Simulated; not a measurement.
# States layer by layer in three layers of Hf₂CO₂ MXene

The density of states of three layers of Hf₂CO₂ MXene, projected onto the atoms of each layer (PBE-D3(BJ), 18 × 18 k-points in the plane). Symbols along the top name the layers, the dashed line is the valence edge. The brightest or darkest 1 % of values share one colour.

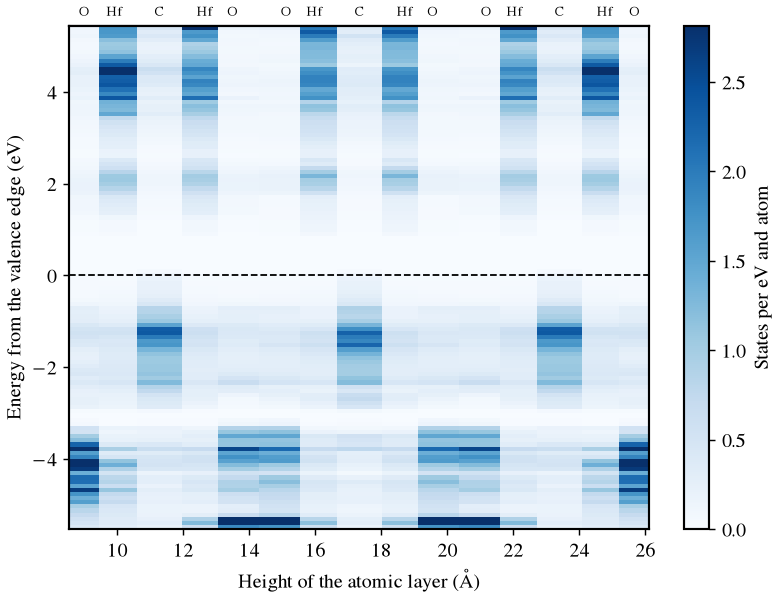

On this mesh of k-points the gap is 0.73 eV, and no layer has states in it. In the top 1 eV of the valence band the C layers at 11.3, 17.3 and 23.4 Å have the most states per atom (0.48 per eV), in the lowest 1 eV of the conduction band the Hf layers at 12.6 and 22.0 Å (0.19). Spin–orbit coupling is left out. The sheet is a model: the run doesn't tell whether it can be made.

Unless a measurement is named, the values are calculated.

Measured cost: 87 s on 4 threads of Intel Xeon Platinum 8488C (Sapphire Rapids), shared host (SCF, bands and DOS, PBE-D3(BJ), Hf2CO2, 15 atoms, k-mesh 18×18×1, cutoff 420 eV).
